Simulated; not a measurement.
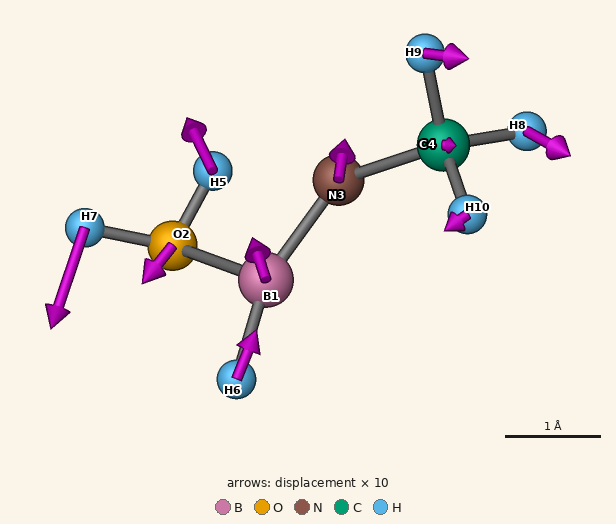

A relaxation of CH₆BNO (started from a transition state, displaced along its imaginary mode). The starting structure is drawn; purple arrows show the displacements, magnified 10 times. The two geometries are superimposed by the best rigid fit.

Style: ball-and-stick. Shown at a tilt.

Theory: RKS PBE0-D4/def2-TZVP. Set-up: force threshold 0.005 eV/Å; at most 200 steps.

### Describe the change and its energy.

The largest move after the best rigid fit is that of H7, 0.12 Å. Largest moves by element: H 0.12 Å, B 0.06 Å, N 0.06 Å, O 0.05 Å, C 0.02 Å. Some distances before and after: O2–H5 0.895 → 0.991 Å, B1–O2 1.689 → 1.642 Å, N3–C4 1.409 → 1.427 Å, B1–N3 1.301 → 1.312 Å. Bond angles that change, for instance: O2–B1–N3 100.3° → 104.0°, N3–B1–H6 149.1° → 146.1°, H5–O2–H7 107.0° → 109.6°. After 10 geometry steps the energy has fallen by 6.29 kcal/mol. Largest force component: 3.8 eV/Å at the start, 0.0025 eV/Å at the end.

Timing: the PBE0-D4/def2-TZVP run behind this (10 atoms in its input) took 42 s of wall time on 4 threads of Intel Xeon at 2.5 GHz. Command: `dft run in.yaml --threads 4 --pin off --events-out ev --progress --plain --max-ram 9574MiB`. The host was shared with other jobs. The program was a development build.
